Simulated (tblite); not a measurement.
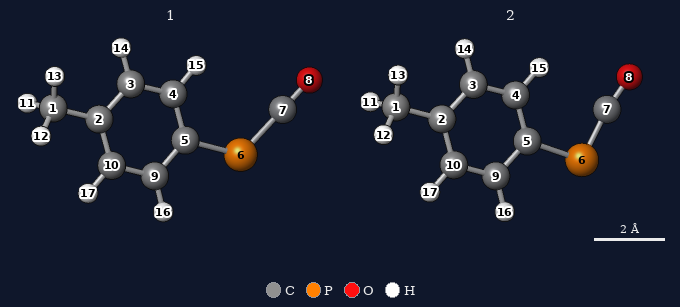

Two geometries of C8H7OP, drawn at one scale. One is the start of a relaxation, the other its converged end. The picture is a ball-and-stick view, seen at a tilt.

Level of theory: GFN2-xTB geometry optimisation, gas phase in tblite. 

Q: Which geometry has the lower energy?

A: Structure 2 is the relaxed one. O8 moves most after the best rigid fit: 0.64 Å. By element the largest moves are O 0.64 Å, C 0.50 Å, P 0.16 Å, H 0.12 Å. Among the contacts that change: P6–C7 1.837 → 1.643 Å, C9–C10 1.407 → 1.381 Å, C7–O8 1.181 → 1.163 Å, C1–H13 1.105 → 1.087 Å. Among the angles between lasting bonds that change: C5–P6–C7 121.4° → 99.8°, P6–C7–O8 179.1° → 171.3°, C4–C5–P6 120.5° → 124.3°. After 48 geometry steps the energy has fallen by 24.4 kcal/mol.
